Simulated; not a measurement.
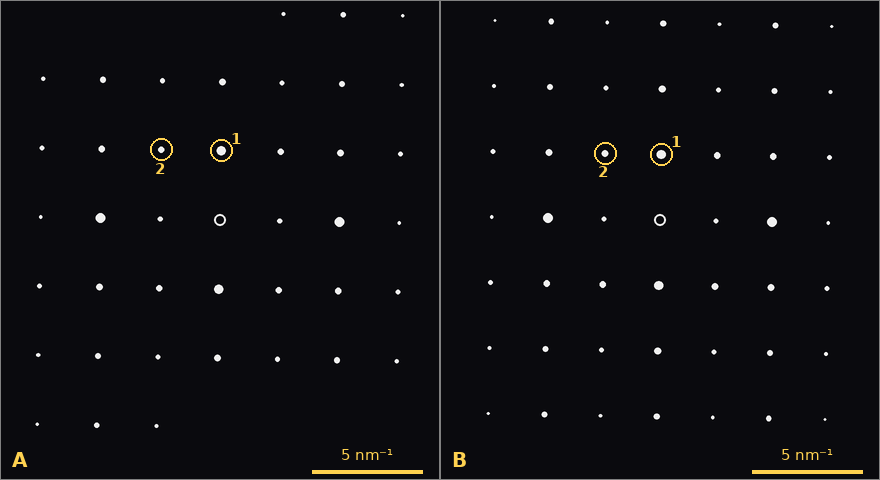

Kinematic electron diffraction patterns (120 kV, B = 0.5 Å², same scale) along [101] of the run's own cell, for the start and the end of one relaxation of RbTiF4 with DFT, PAW plane waves, r2scan. k mesh 8×8×5. The start is a generated model structure, and the relaxation ends in the nearest stationary point of its symmetry, not necessarily the ground state. Spot 1 is -1 0 1 and spot 2 is -1 -1 1 in both.

Start structure:

```
Rb Ti F
1.0
     3.68064    0.00000    0.00000
     0.00000    3.68064    0.00000
     0.00000    0.00000    6.34409
Rb Ti F
1 1 4
Direct
  0.50000 0.50000 0.50000
  0.00000 0.00000 0.00000
  0.50000 0.00000 0.00000
  0.00000 0.50000 0.00000
  0.00000 0.00000 0.27700
  0.00000 0.00000 0.72300
```

Which pattern belongs to the start structure, and which to the relaxed one?

Answer. A is the start: its cell gives d(1) = 3.184 Å, d(2) = 2.408 Å and an angle of 40.9°. B is the relaxed structure, with d(1) = 3.357 Å (+5.4 %), d(2) = 2.550 Å (+5.9 %) and 40.6°.

What did the relaxation do to the structure and the energy?

Answer. The volume changed by +16.3 % to 16.65 Å³ an atom; with the mean shift removed, the atoms moved by up to 0.12 Å relative to the cell; the space group stayed P4/mmm (No. 123); the free energy fell by 230 meV an atom. Relaxed cell: a = 3.920 Å, b = 3.920 Å, c = 6.503 Å, α = 90.00°, β = 90.00°, γ = 90.00°.

Run time: the run behind this (6 atoms in its input) took 1.9 min (wall time) on 2 threads of Arm Neoverse V1. Launch command: `dft run input.yaml --threads 2 --pin off --max-ram 3584MiB --backend cpu --events-out ev --progress --plain --runs-dir out`. The host was shared, and the program was a development build.
